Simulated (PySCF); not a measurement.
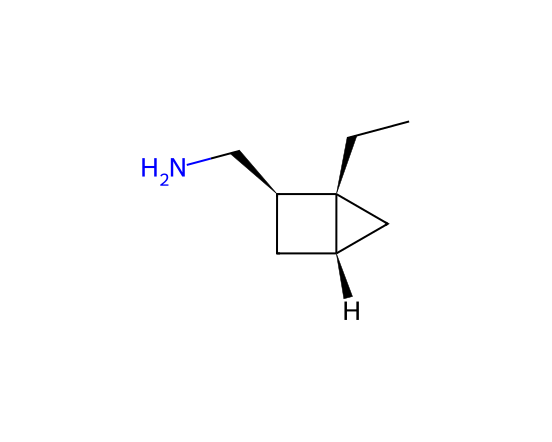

A structural formula.

Give its SMILES.

Answer. CC[C@@]12C[C@@H]1C[C@H]2CN

Give the formula, hydrogens included.

Answer. C8H15N.

An optimisation with GFN2-xTB gave a structure of which point group?

Answer. C1.

More results for the same structure follow; atom numbers are the same in all pictures, views and colours differ. Computed geometry: GFN2-xTB optimisation. No frequency run is at hand to confirm it as a minimum.

## Electronic properties

No frequency run is at hand to confirm it as a minimum. Properties computed with PBE0/pcSseg-1, gas phase (PySCF 2.14.0).

What does the calculation give?

- dipole moment: 1.54 D
- HOMO energy (Kohn–Sham orbital): −6.77 eV
- LUMO energy (Kohn–Sham orbital): 1.44 eV
- HOMO–LUMO gap: 8.20 eV

## NMR shielding

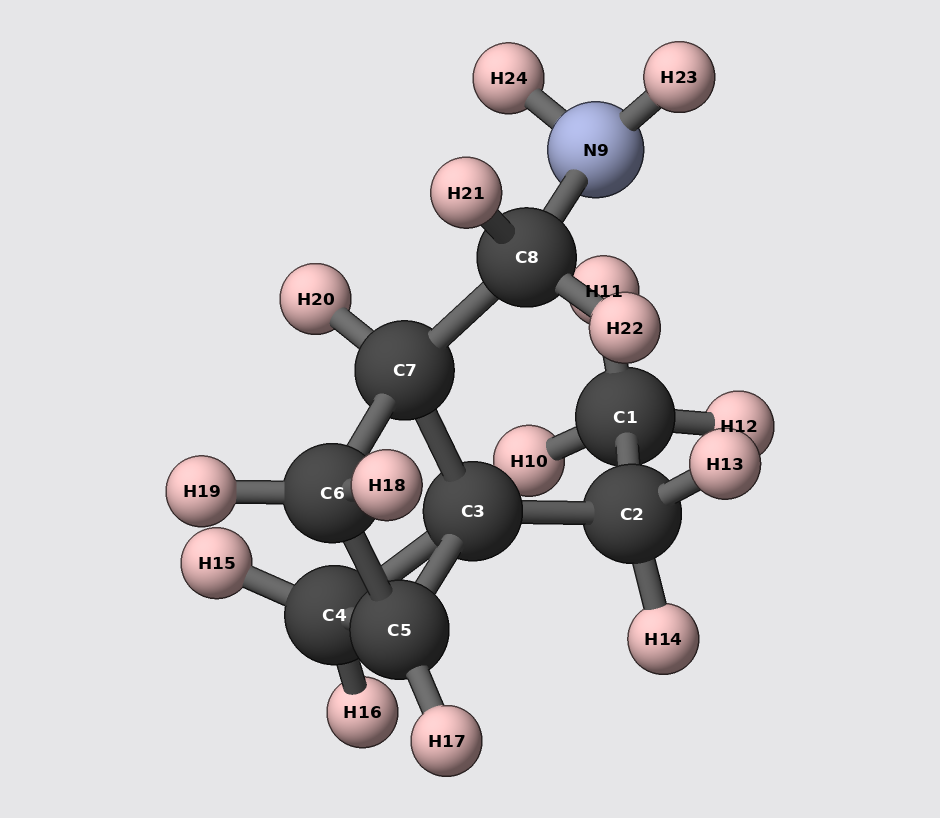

No frequency run is at hand to confirm it as a minimum. Properties computed with GIAO PBE0/pcSseg-1 NMR shielding, non-relativistic, gas phase (PySCF 2.14.0). Principal shieldings σ11 ≤ σ22 ≤ σ33, span Ω = σ33 − σ11, skew κ = 3(σiso − σ22)/Ω.

Give the shielding tensors of the N atoms.

| atom | σ11 | σ22 | σ33 | σiso | Ω | κ |
| --- | --- | --- | --- | --- | --- | --- |
| N9 | 186.0 | 237.6 | 248.9 | 224.1 | 62.9 | −0.64 |

Shieldings and span in ppm.

## Charges

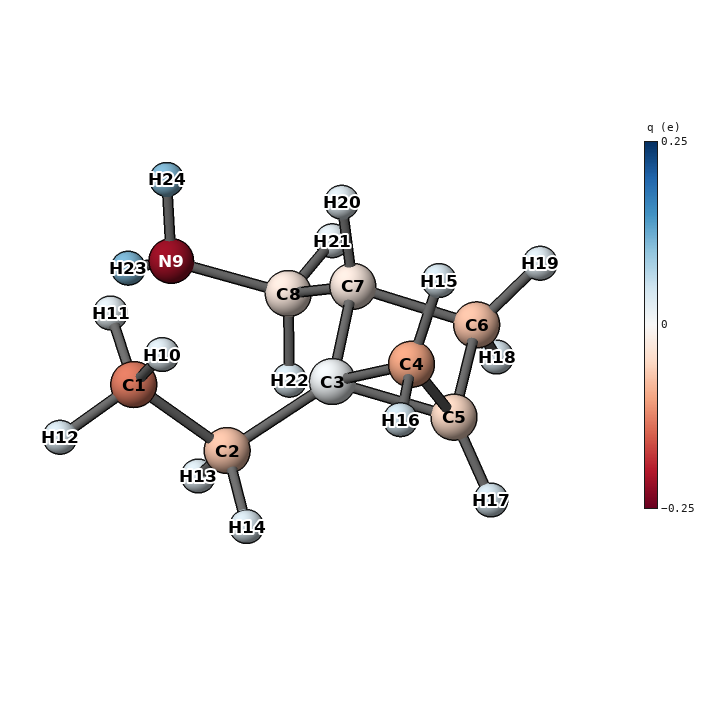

Atoms are coloured by their Hirshfeld charges. No frequency run is at hand to confirm it as a minimum. Method: PBE0/pcSseg-1, gas phase (PySCF 2.14.0).

Which atom carries the highest charge (most positive or least negative)?

Answer. H23, H24 (0.11 e).

And the lowest?

Answer. N9 (−0.21 e).

Give the Hirshfeld charges atom by atom.

```
atom  value (e)
  C1      −0.13
  C2      −0.07
  C3       0.01
  C4      −0.10
  C5      −0.05
  C6      −0.07
  C7      −0.02
  C8      −0.03
  N9      −0.21
 H10       0.03
 H11       0.02
 H12       0.04
 H13       0.03
 H14       0.04
 H15       0.04
 H16       0.05
 H17       0.04
 H18       0.04
 H19       0.03
 H20       0.03
 H21       0.02
 H22       0.04
 H23       0.11
 H24       0.11
```

## Quadrupole coupling

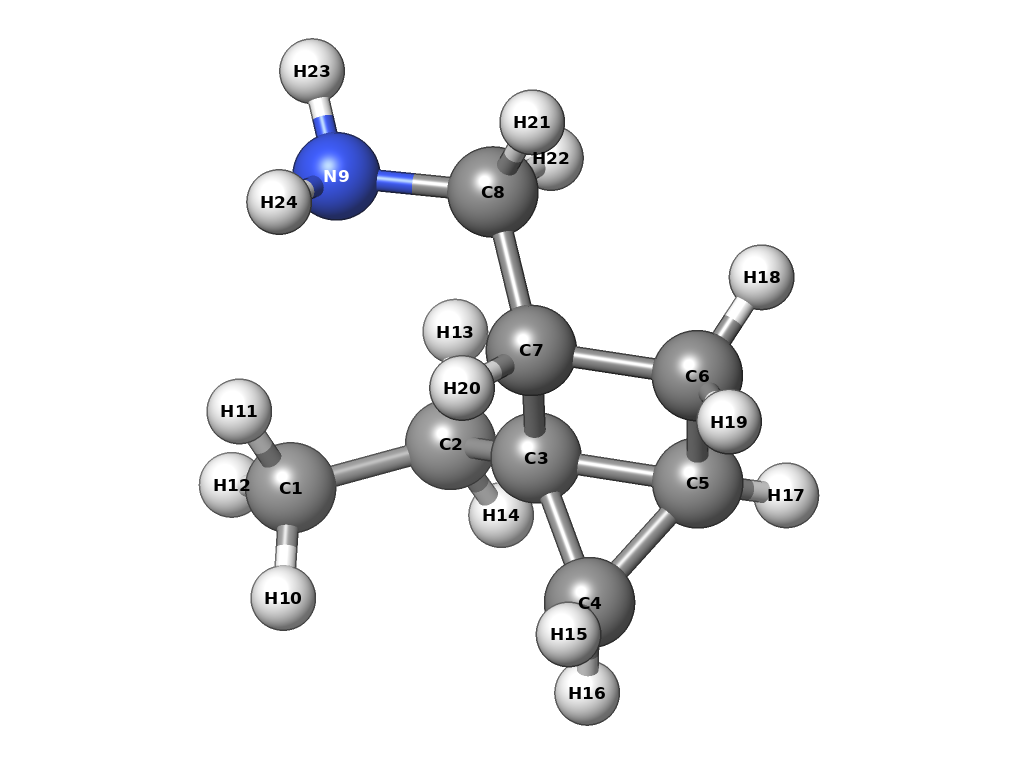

No frequency run is at hand to confirm it as a minimum. Electric field gradients from the ground-state density, PBE0/pcSseg-1 (PySCF 2.14.0), non-relativistic apart from any core potentials.

Give the largest field-gradient component, the quadrupole coupling constant and the asymmetry for 14N at N9 (Q = 20.44 mb), 2H at H10 (Q = 2.86 mb), 2H at H11 (Q = 2.86 mb).

```tsv
atom	V_zz (a.u.)	e²qQ/h (MHz)	η
N9	−1.144	−5.49	0.11
H10	0.317	0.213	0.02
H11	0.311	0.209	0.02
```

Run time: the PBE0/pcSseg-1 NMR shielding run behind this (24 atoms in its input) needed 38 s on one thread (processor not recorded).
